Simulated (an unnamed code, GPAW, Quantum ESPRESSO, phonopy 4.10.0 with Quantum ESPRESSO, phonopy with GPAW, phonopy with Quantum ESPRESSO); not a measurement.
**RbZnBr3 (Pm-3m): converging finite-displacement phonons**

Wanted: convergence of finite-displacement phonons of RbZnBr3 (Pm-3m).

Main program and level: Quantum ESPRESSO 7.5; DFT PBE, scalar-relativistic, plane waves, JTH PAW pseudopotentials (first level).

The structure was built from a prototype and need not be the compound's stable phase.

## Step 1: The structure

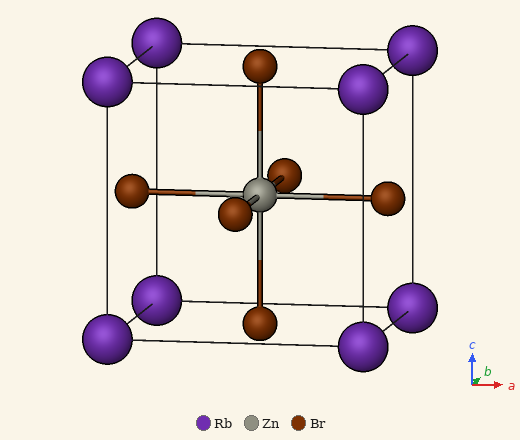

The starting structure, seen slightly off an axis (rubidium purple, zinc grey, bromine brown). Some periodic images of atoms are drawn too.

## Step 2: A probe with smearing

A cheap run with smearing and empty bands tells whether the crystal has a gap, which sets the smearing width and the k meshes later on.

This step: DFT PBE, scalar-relativistic, plane waves, PAW; PAW set soft_1 (unnamed code).

Input file input.yaml:

```yaml
crystal:
  lattice:
    - [5.238, 0.0, 0.0]
    - [0.0, 5.238, 0.0]
    - [0.0, 0.0, 5.238]
  atoms:
    - { symbol: Rb, position: [0.0, 0.0, 0.0] }
    - { symbol: Zn, position: [0.5, 0.5, 0.5] }
    - { symbol: Br, position: [0.5, 0.5, 0.0] }
    - { symbol: Br, position: [0.5, 0.0, 0.5] }
    - { symbol: Br, position: [0.0, 0.5, 0.5] }
kpoints:
  mp_grid: { grid: [4, 4, 4] }
hamiltonian:
  xc: pbe
  pseudopotentials: { kind: paw, paw: { folder: soft_1 } }
scf:
  occupations: { method: gaussian, width: 0.1 }
output:
  forces: true
  stress: true
  eigenvalues: true
```

The run is started by

```bash
$ dft run input.yaml --threads 4 --pin off --max-ram 9216MiB --backend cpu --events-out ev --progress --plain --runs-dir out
```

Numbers of over 12 decimals in the logs are rounded to 6 here.

Output:

```text
Engine: dft, aarch64-unknown-linux-gnu
Pseudopotentials: kind: paw
Pseudopotential: Rb, paw, valence charge 9, recommended cutoff 420 eV (normal), soft_1/Rb.paw
Pseudopotential: Zn, paw, valence charge 12, recommended cutoff 420 eV (normal), soft_1/Zn.paw
Pseudopotential: Br, paw, valence charge 7, recommended cutoff 420 eV (normal), soft_1/Br.paw
Functional definition: PBE
  parameter kappa = 0.804
  parameter beta = 0.066725
  exchange = pbe_x(kappa = kappa, mu = beta*pi^2/3)
  correlation = pbe_c(beta = beta)
Crystal: 5 atoms, lattice volume = 143.713 Å³
Basis set: ecut = 420 eV, 2801 PW (Γ), exchange–correlation on 72×72×72 points (8 copies of the dense FFT grid, shifted against one another)
Bands: 26, of which v1, the nominal top of the filled ones, is band 21 counted from 1 (20 counted from 0)
Symmetry: 48 space group operations
Space group: Pm-3m (ITA 221), of the structure as read, at distance tolerance 5.2e-5 Å
[...]
--- Forces (eV/Å), atoms counted from 1 ---
  atom   1  Rb     0.00000000    -0.00000000     0.00000000
  atom   2  Zn     0.00000000     0.00000000     0.00000000
  atom   3  Br     0.00000000     0.00000000    -0.00000000
  atom   4  Br    -0.00000000    -0.00000000     0.00000000
  atom   5  Br     0.00000000    -0.00000000     0.00000000
  max |Σ_I F_I| component: 7.05e-29 eV/Å
--- Stress (GPa, compression-positive) ---
        1.495273      -0.000000       0.000000
        0.000000       1.495273       0.000000
        0.000000       0.000000       1.495273
  P = ⅓ Tr σ = 1.4953 GPa (14.953 kbar)
--- Band table (eV; the first three rows and the last of 10) ---
  k-point 0: bands = [... 17 lower, 2.7133, 3.0916, 3.0916, 3.0916, 3.7829, 8.2744, 9.5201, 9.5201, ... 1 higher]
  k-point 1: bands = [... 17 lower, 2.5893, 2.5893, 2.9659, 2.9659, 5.2846, 9.0968, 9.9893, 10.2430, ... 1 higher]
  k-point 2: bands = [... 17 lower, 2.4348, 2.4348, 2.8677, 2.8677, 6.9719, 9.9995, 10.4658, 11.0191, ... 1 higher]
  k-point 9: bands = [... 17 lower, 3.3084, 3.5700, 3.5700, 3.5700, 8.7268, 8.7268, 8.7268, 9.3910, ... 1 higher]
[key lines of the parts left out:]
SCF converged after 9 iterations
Free energy (F): -14941.712662 eV
Fermi energy:    3.714120 eV
```

The job ended after 0.87 s (4 threads of Arm Neoverse V2, shared host; peak memory 0.41 GiB).

Numbers from this step:

- pressure: 1.495 GPa
- volume per atom: 28.74 Å³
- gap on the k-mesh: 0.2129 eV

A gap of 0.21 eV on this mesh is too small to trust, so smearing is kept; the start stands at 1.5 GPa.

## Step 3: Relaxing the cell, Quantum ESPRESSO PBE

A level has its own equilibrium cell, which is sought here; levels that aren't relaxed below take the first one's cell. Plane waves with JTH PAW potentials: the basis doesn't move with the atoms and converges with the cutoff.

This step: DFT PBE, scalar-relativistic, plane waves, JTH PAW pseudopotentials (Quantum ESPRESSO 7.5).

Input file relax.py:

```python
import os
import numpy as np
from ase.io import read, write
from ase.calculators.espresso import Espresso, EspressoProfile
from ase.constraints import FixSymmetry
from ase.optimize import BFGS
from ase.filters import FrechetCellFilter

def calculator(label):
    return Espresso(profile=EspressoProfile(command='mpirun -n 4 pw.x -nk 4', pseudo_dir=os.path.abspath('pseudo')), directory=label,
                    pseudopotentials={'Rb': 'Rb.upf', 'Zn': 'Zn.upf', 'Br': 'Br.upf'}, kpts=(6, 6, 6),
                    input_data=dict(ecutwfc=68.0, ecutrho=340.0, occupations='smearing', smearing='fd', degauss=0.00735, conv_thr=1e-10,
                                    mixing_beta=0.7, electron_maxstep=200, tprnfor=True, tstress=True, disk_io='none'))

atoms = read('POSCAR')
atoms.set_constraint(FixSymmetry(atoms, symprec=1e-3))
atoms.calc = calculator('relax')
opt = BFGS(FrechetCellFilter(atoms), trajectory='relax.traj')
if not opt.run(fmax=0.002, steps=80):
    raise RuntimeError('relaxation not converged')
print('cell', atoms.cell.cellpar().round(4), 'volume per atom', round(atoms.get_volume() / len(atoms), 4))
```

Input file POSCAR:

```
Rb Zn Br
 1.0000000000000000
     5.2380000000000004    0.0000000000000000    0.0000000000000000
     0.0000000000000000    5.2380000000000004    0.0000000000000000
     0.0000000000000000    0.0000000000000000    5.2380000000000004
 Rb  Zn  Br 
   1   1   3
Direct
  0.0000000000000000  0.0000000000000000  0.0000000000000000
  0.5000000000000000  0.5000000000000000  0.5000000000000000
  0.5000000000000000  0.5000000000000000  0.0000000000000000
  0.5000000000000000  0.0000000000000000  0.5000000000000000
  0.0000000000000000  0.5000000000000000  0.5000000000000000
```

The run is started by

```bash
$ python relax.py
```

Output:

```text
[clock times left out]
Step          Energy          fmax
BFGS:    0   -14929.499414        0.275356
BFGS:    1   -14929.502524        0.260135
BFGS:    2   -14929.532631        0.032306
BFGS:    3   -14929.533142        0.000194
cell [ 5.3232  5.3232  5.3232 90.     90.     90.    ] volume per atom 30.1685
```

Relaxation path:

```csv
step,energy less that of the first step (eV),volume (Å³)
1,0.0000,143.71
2,-0.0031,144.05
3,-0.0332,149.98
4,-0.0337,150.84
```

```csv
"conventional cell, symmetrised",before,after,change
a (Å),5.238,5.323,+1.6 %
b (Å),5.238,5.323,+1.6 %
c (Å),5.238,5.323,+1.6 %
volume (Å³/atom),28.74,30.17,+5.0 %
```

The relaxed structure:

```cif
data_structure
_symmetry_space_group_name_H-M 'P 1'
_symmetry_Int_Tables_number 1
_cell_length_a 5.3232
_cell_length_b 5.3232
_cell_length_c 5.3232
_cell_angle_alpha 90.000
_cell_angle_beta 90.000
_cell_angle_gamma 90.000
_cell_volume 150.84
loop_
_atom_site_label
_atom_site_type_symbol
_atom_site_fract_x
_atom_site_fract_y
_atom_site_fract_z
_atom_site_occupancy
Rb1 Rb 0.00000 0.00000 0.00000 1
Zn2 Zn 0.50000 0.50000 0.50000 1
Br3 Br 0.50000 0.50000 0.00000 1
Br4 Br 0.50000 0.00000 0.50000 1
Br5 Br 0.00000 0.50000 0.50000 1
```

Numbers from this step:

```
volume per atom : 30.17 Å³
```

The cutoff is raised for this step, since the stress converges more slowly than the forces and a low one would shrink the cell.

## Step 4: Forces on displaced atoms, Quantum ESPRESSO PBE (own cell)

At the zone centre all cells move alike, so single atoms of the unit cell are moved, by 0.02 Å along the few directions that symmetry leaves unlike. A plane-wave run of another program serves as the yardstick of the series.

Input file forces.py:

```python
import os
import numpy as np
from ase.io import read, write
from ase.calculators.espresso import Espresso, EspressoProfile
from glob import glob

def calculator(label):
    return Espresso(profile=EspressoProfile(command='mpirun -n 4 pw.x -nk 4', pseudo_dir=os.path.abspath('pseudo')), directory=label,
                    pseudopotentials={'Rb': 'Rb.upf', 'Zn': 'Zn.upf', 'Br': 'Br.upf'}, kpts=(6, 6, 6),
                    input_data=dict(ecutwfc=50.0, ecutrho=250.0, occupations='smearing', smearing='fd', degauss=0.00735, conv_thr=1e-10,
                                    mixing_beta=0.7, electron_maxstep=200, tprnfor=True, tstress=False, disk_io='none'))

forces = []
for name in sorted(glob('POSCAR-*')):
    atoms = read(name, format='vasp')
    atoms.calc = calculator(name.replace('POSCAR', 'disp'))
    forces.append(atoms.get_forces())
    print(name, 'energy', round(atoms.get_potential_energy(), 6), 'eV  largest force', round(float(abs(forces[-1]).max()), 5), 'eV/A', flush=True)
np.save('forces.npy', np.array(forces))
```

Input file POSCAR:

```
Rb Zn Br
 1.0000000000000000
     5.3232223000000003    0.0000000000000000    0.0000000000000000
     0.0000000000000000    5.3232223000000003    0.0000000000000000
     0.0000000000000000    0.0000000000000000    5.3232223000000003
 Rb  Zn  Br 
   1   1   3
Direct
  0.0000000000000000  0.0000000000000000  0.0000000000000000
  0.5000000000000000  0.5000000000000000  0.5000000000000000
  0.5000000000000000  0.5000000000000000  0.0000000000000000
  0.5000000000000000  0.0000000000000000  0.5000000000000000
  0.0000000000000000  0.5000000000000000  0.5000000000000000
```

Input file displace.py:

```python
import phonopy
from phonopy.interface.calculator import read_crystal_structure, write_supercells_with_displacements

cell, info = read_crystal_structure('POSCAR', interface_mode='vasp')
ph = phonopy.Phonopy(cell, supercell_matrix=[1, 1, 1], primitive_matrix='P')
ph.generate_displacements(distance=0.02)
write_supercells_with_displacements('vasp', ph.supercell, ph.supercells_with_displacements)
ph.save('phonopy_disp.yaml')
print(len(ph.supercells_with_displacements), 'displaced supercells of', len(ph.supercell), 'atoms')
```

The run is started by

```bash
$ python displace.py
$ python forces.py
```

Output:

```text
POSCAR-001 energy -14929.534378 eV  largest force 0.0123 eV/A
POSCAR-002 energy -14929.53446 eV  largest force 0.01044 eV/A
POSCAR-003 energy -14929.534131 eV  largest force 0.03958 eV/A
```

The largest force components lie between 0.010 and 0.040 eV/Å. The forces are taken at 50 Ry, well under the cutoff of the relaxation, so they carry a larger basis error.

## Step 5: Force constants by phonopy, Quantum ESPRESSO PBE (own cell)

Forces over shifts give the constants, symmetry fills in the rest, and the drift of the forces is removed so that the acoustic modes vanish at Γ.

Input file phonons.py:

```python
import numpy as np
import phonopy

ph = phonopy.load('phonopy_disp.yaml', produce_fc=False, is_nac=False)
f = np.load('forces.npy')
ph.forces = f - f.mean(axis=1, keepdims=True)
ph.produce_force_constants()
ph.symmetrize_force_constants()
ph.run_qpoints([[0, 0, 0]])
print('THz', np.round(ph.qpoints.frequencies[0], 3))
ph.set_irreps([0, 0, 0], degeneracy_tolerance=0.05)
ph.show_irreps()
```

The run is started by

```bash
$ python phonons.py
```

Output:

```text
THz [-0.79  -0.79  -0.79  -0.    -0.     0.     1.512  1.512  1.512  1.515
  1.515  1.515  3.464  3.464  3.464]

-------------------------------
  Irreducible representations
-------------------------------
q-point: [0. 0. 0.]
Point group: m-3m
Point group at q-point: m-3m

Original rotation matrices:

     1         2         3         4         5         6
 --------  --------  --------  --------  --------  --------
  1  0  0  -1  0  0   0 -1  0   0  1  0  -1  0  0   1  0  0
  0  1  0   0 -1  0   1  0  0  -1  0  0   0 -1  0   0  1  0
  0  0  1   0  0 -1   0  0  1   0  0 -1   0  0  1   0  0 -1

     7         8         9        10        11        12
 --------  --------  --------  --------  --------  --------
  0  1  0   0 -1  0   1  0  0  -1  0  0   0 -1  0   0  1  0
 -1  0  0   1  0  0   0 -1  0   0  1  0  -1  0  0   1  0  0
  0  0  1   0  0 -1   0  0 -1   0  0  1   0  0 -1   0  0  1

    13        14        15        16        17        18
 --------  --------  --------  --------  --------  --------
 -1  0  0   1  0  0   0  1  0   0 -1  0   0  0  1   0  0 -1
  0  1  0   0 -1  0   1  0  0  -1  0  0   1  0  0  -1  0  0
  0  0 -1   0  0  1   0  0 -1   0  0  1   0  1  0   0 -1  0

    19        20        21        22        23        24
 --------  --------  --------  --------  --------  --------
  0  0  1   0  0 -1   0  0  1   0  0 -1   0  0  1   0  0 -1
  0 -1  0   0  1  0  -1  0  0   1  0  0   0  1  0   0 -1  0
  1  0  0  -1  0  0   0 -1  0   0  1  0  -1  0  0   1  0  0

    25        26        27        28        29        30
 --------  --------  --------  --------  --------  --------
  0  0 -1   0  0  1   0  0 -1   0  0  1   0  0 -1   0  0  1
  1  0  0  -1  0  0   0 -1  0   0  1  0  -1  0  0   1  0  0
  0 -1  0   0  1  0  -1  0  0   1  0  0   0  1  0   0 -1  0

    31        32        33        34        35        36
 --------  --------  --------  --------  --------  --------
  0  0 -1   0  0  1   0  1  0   0 -1  0   1  0  0  -1  0  0
[...]
37        38        39        40        41        42
 --------  --------  --------  --------  --------  --------
[...]
43        44        45        46        47        48
 --------  --------  --------  --------  --------  --------
[...]
Transformation matrix:

 1.000  0.000  0.000
 0.000  1.000  0.000
 0.000  0.000  1.000

Rotation matrices after transformation matrix:

     E         i        C4        S4       C4^2       sgh
 --------  --------  --------  --------  --------  --------
[...]
C4        S4       C4^2       sgh       C2        sgd
 --------  --------  --------  --------  --------  --------
[...]
C4^2       sgh       C2        sgd       C3        S6
 --------  --------  --------  --------  --------  --------
[...]
C2        sgd       C3        S6        C4        S4
 --------  --------  --------  --------  --------  --------
[...]
C3        S6        C2        sgd       C3        S6
 --------  --------  --------  --------  --------  --------
[...]
C4        S4        C3        S6        C4        S4
 --------  --------  --------  --------  --------  --------
[...]
0  1  0   0 -1  0   0  0  1   0  0 -1   0  0  1   0  0 -1
  1  0  0  -1  0  0   1  0  0  -1  0  0   0 -1  0   0  1  0

    C3        S6        C2        sgd       C3        S6
 --------  --------  --------  --------  --------  --------
  0 -1  0   0  1  0  -1  0  0   1  0  0   0 -1  0   0  1  0
  0  0  1   0  0 -1   0  0  1   0  0 -1   0  0 -1   0  0  1
 -1  0  0   1  0  0   0  1  0   0 -1  0   1  0  0  -1  0  0

    C2        sgd       C3        S6        C4        S4
 --------  --------  --------  --------  --------  --------
 -1  0  0   1  0  0   0  1  0   0 -1  0   1  0  0  -1  0  0
  0  0 -1   0  0  1   0  0 -1   0  0  1   0  0 -1   0  0  1
  0 -1  0   0  1  0  -1  0  0   1  0  0   0  1  0   0 -1  0

Character table:

  1 (  -0.790): T1u
    ( 3,   0.0) ( 3, 180.0) ( 1,   0.0) ( 1, 180.0) ( 1, 180.0) ( 1,   0.0)
    ( 1,   0.0) ( 1, 180.0) ( 1, 180.0) ( 1,   0.0) ( 1, 180.0) ( 1,   0.0)
    ( 1, 180.0) ( 1,   0.0) ( 1, 180.0) ( 1,   0.0) ( 0,   0.0) ( 0,   0.0)
    ( 1, 180.0) ( 1,   0.0) ( 0,   0.0) ( 0,   0.0) ( 1,   0.0) ( 1, 180.0)
    ( 0,   0.0) ( 0,   0.0) ( 1, 180.0) ( 1,   0.0) ( 0,   0.0) ( 0,   0.0)
    ( 1,   0.0) ( 1, 180.0) ( 0,   0.0) ( 0,   0.0) ( 1,   0.0) ( 1, 180.0)
    ( 0,   0.0) ( 0,   0.0) ( 1, 180.0) ( 1,   0.0) ( 0,   0.0) ( 0,   0.0)
    ( 1, 180.0) ( 1,   0.0) ( 0,   0.0) ( 0,   0.0) ( 1,   0.0) ( 1, 180.0)

  4 (  -0.000): T1u
    ( 3,   0.0) ( 3, 180.0) ( 1,   0.0) ( 1, 180.0) ( 1, 180.0) ( 1,   0.0)
    ( 1,   0.0) ( 1, 180.0) ( 1, 180.0) ( 1,   0.0) ( 1, 180.0) ( 1,   0.0)
    ( 1, 180.0) ( 1,   0.0) ( 1, 180.0) ( 1,   0.0) ( 0,   0.0) ( 0,   0.0)
    ( 1, 180.0) ( 1,   0.0) ( 0,   0.0) ( 0,   0.0) ( 1,   0.0) ( 1, 180.0)
    ( 0,   0.0) ( 0,   0.0) ( 1, 180.0) ( 1,   0.0) ( 0,   0.0) ( 0,   0.0)
    ( 1,   0.0) ( 1, 180.0) ( 0,   0.0) ( 0,   0.0) ( 1,   0.0) ( 1, 180.0)
    ( 0,   0.0) ( 0,   0.0) ( 1, 180.0) ( 1,   0.0) ( 0,   0.0) ( 0,   0.0)
    ( 1, 180.0) ( 1,   0.0) ( 0,   0.0) ( 0,   0.0) ( 1,   0.0) ( 1, 180.0)

  7 (   1.512): Not found. Try adjusting tolerance value in IRREPS.
[...]
13 (   3.464): T1u
    ( 3,   0.0) ( 3, 180.0) ( 1,   0.0) ( 1, 180.0) ( 1, 180.0) ( 1,   0.0)
    ( 1,   0.0) ( 1, 180.0) ( 1, 180.0) ( 1,   0.0) ( 1, 180.0) ( 1,   0.0)
    ( 1, 180.0) ( 1,   0.0) ( 1, 180.0) ( 1,   0.0) ( 0,   0.0) ( 0,   0.0)
    ( 1, 180.0) ( 1,   0.0) ( 0,   0.0) ( 0,   0.0) ( 1,   0.0) ( 1, 180.0)
    ( 0,   0.0) ( 0,   0.0) ( 1, 180.0) ( 1,   0.0) ( 0,   0.0) ( 0,   0.0)
    ( 1,   0.0) ( 1, 180.0) ( 0,   0.0) ( 0,   0.0) ( 1,   0.0) ( 1, 180.0)
    ( 0,   0.0) ( 0,   0.0) ( 1, 180.0) ( 1,   0.0) ( 0,   0.0) ( 0,   0.0)
    ( 1, 180.0) ( 1,   0.0) ( 0,   0.0) ( 0,   0.0) ( 1,   0.0) ( 1, 180.0)
```

Worked out from the results:

```
highest optical zone-centre mode (no LO-TO term) : 115.5 cm⁻¹
lowest optical zone-centre mode                  : -26.34 cm⁻¹
```

No LO-TO term; unit eigenvectors of the mass-weighted matrix. The modes at Γ (shares of kinetic energy by element, %) (negative means imaginary):

```csv
mode,frequency (cm⁻¹),Rb %,Zn %,Br %
1,-26.3,0,75,25
2,-26.3,0,75,25
3,-26.3,0,75,25
4,0.0,22,17,61
5,0.0,22,17,61
6,0.0,22,17,61
7,50.4,0,0,100
8,50.4,0,0,100
9,50.4,0,0,100
10,50.5,78,4,18
11,50.5,78,4,18
12,50.5,78,4,18
13,115.5,0,4,96
14,115.5,0,4,96
15,115.5,0,4,96
```

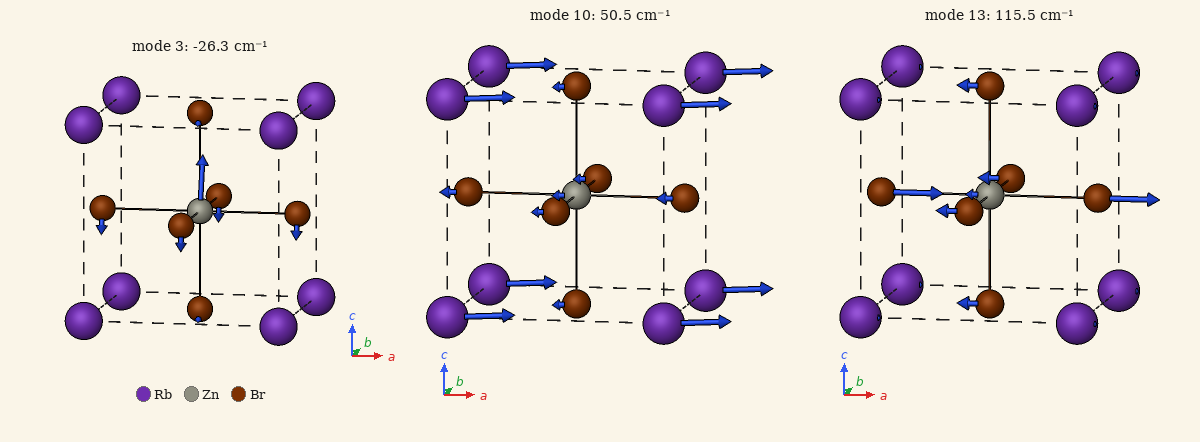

Displacement patterns of modes 3, 10 and 13 at Γ; arrows are exaggerated. Some periodic images of atoms are drawn too.

The lowest optical mode at Γ is imaginary, 26i cm⁻¹.

## Step 6: Forces on displaced atoms, k mesh 8×8×8

Forces are sums over the zone, so the k mesh is scanned at a fixed cell. Atomic orbitals (sz(dzp)) on a grid make a smaller and less complete basis than plane waves.

This step: DFT PBE, scalar-relativistic, numerical atomic orbitals (sz(dzp)), GPAW PAW setups (GPAW 26.7.0).

Input file forces.py:

```python
import os
import numpy as np
from ase.io import read, write
from gpaw import GPAW, FermiDirac
from glob import glob
from ase.parallel import parprint, world

def calculator(label):
    return GPAW(mode='lcao', basis='sz(dzp)', h=0.14, xc='PBE', kpts={'size': (8, 8, 8), 'gamma': True},
                occupations=FermiDirac(0.1), convergence={'density': 1e-7}, maxiter=200, txt=label + '.txt')

forces = []
for name in sorted(glob('POSCAR-*')):
    atoms = read(name, format='vasp')
    atoms.calc = calculator(name.replace('POSCAR', 'disp'))
    forces.append(atoms.get_forces())
    parprint(name, 'energy', round(atoms.get_potential_energy(), 6), 'eV  largest force', round(float(abs(forces[-1]).max()), 5), 'eV/A', flush=True)
if world.rank == 0:
    np.save('forces.npy', np.array(forces))
```

POSCAR is that of step 4.

displace.py is that of step 4.

The run is started by

```bash
$ python displace.py
$ mpirun -n 4 gpaw python forces.py
```

Output:

```text
POSCAR-001 energy -10.349135 eV  largest force 0.01882 eV/A
POSCAR-002 energy -10.349016 eV  largest force 0.04665 eV/A
```

The run was cut off at its time limit.

The time allotted to this level ran out, so this level gives no phonons.

## Step 7: Forces on displaced atoms, k mesh 2×2×2

forces.py: that of step 6 with these lines changed.

```diff
@@ -8,3 +8,3 @@
 def calculator(label):
-    return GPAW(mode='lcao', basis='sz(dzp)', h=0.14, xc='PBE', kpts={'size': (8, 8, 8), 'gamma': True},
+    return GPAW(mode='lcao', basis='sz(dzp)', h=0.14, xc='PBE', kpts={'size': (2, 2, 2), 'gamma': True},
                 occupations=FermiDirac(0.1), convergence={'density': 1e-7}, maxiter=200, txt=label + '.txt')
```

POSCAR is that of step 6.

displace.py is that of step 6.

Output:

```text
POSCAR-001 energy -10.216142 eV  largest force 0.01819 eV/A
POSCAR-002 energy -10.215967 eV  largest force 0.05404 eV/A
POSCAR-003 energy -10.21585 eV  largest force 0.06991 eV/A
```

The largest force components lie between 0.018 and 0.070 eV/Å.

(Continued in part 2 of 2.)

[Host names and launcher messages were left out of these logs when they were recorded.]

[Logs are printed without paths, hosts, clocks, repeated set-up lines and the standing remarks that a program may print on its own settings, such as how far it seeks lower states.]

[Hosts, paths, dates, database ids (printed as entryN), source tags and the programs' standing remarks are cut or masked in the printed files.]
